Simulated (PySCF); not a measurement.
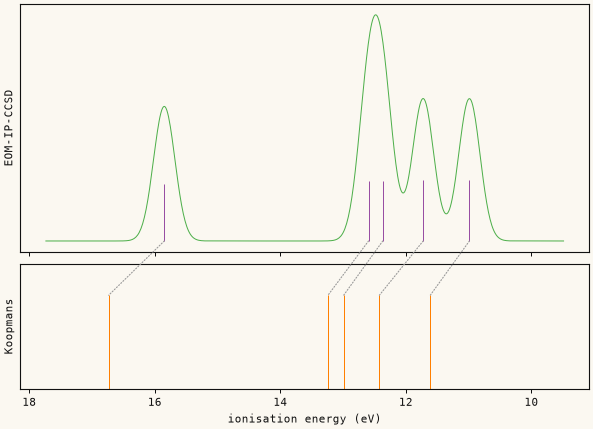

Valence photoelectron lines of GaH₂Cl, SMILES [Cl][GaH2], singlet: vertical EOM-IP-CCSD/aug-cc-pVDZ (frozen core, PySCF, at a PBE0-D3(BJ)/def2-SVP geometry (no frequency check); 5 lines, one for each of the 5 highest orbitals, so a line of a deeper orbital can be missing among them) above, Hartree-Fock orbital energies with the sign turned below, non-relativistic; dotted lines join each line to its leading orbital. Stick heights are one-hole weights (summed over degenerate lines), not cross-sections; Gaussian width 0.40 eV.

Question: What is the first vertical ionisation energy, and how far is Koopmans' value off?

Answer: 10.99 eV from the HOMO; Koopmans gives 11.61 eV, 0.62 eV too high.

Question: List the lines.

Answer:
```tsv
hole	EOM-IP-CCSD (eV)	Koopmans (eV)	one-hole weight
HOMO	10.99	11.61	0.95
HOMO-1	11.73	12.42	0.95
HOMO-2	12.37	12.99	0.95
HOMO-3	12.60	13.24	0.94
HOMO-4	15.85	16.74	0.90
```

Known limits of this run: small basis, so the lines can lie some tenths of an eV too low.

The PySCF run behind this (4 atoms in its input) took 57 s on one thread (processor not recorded).
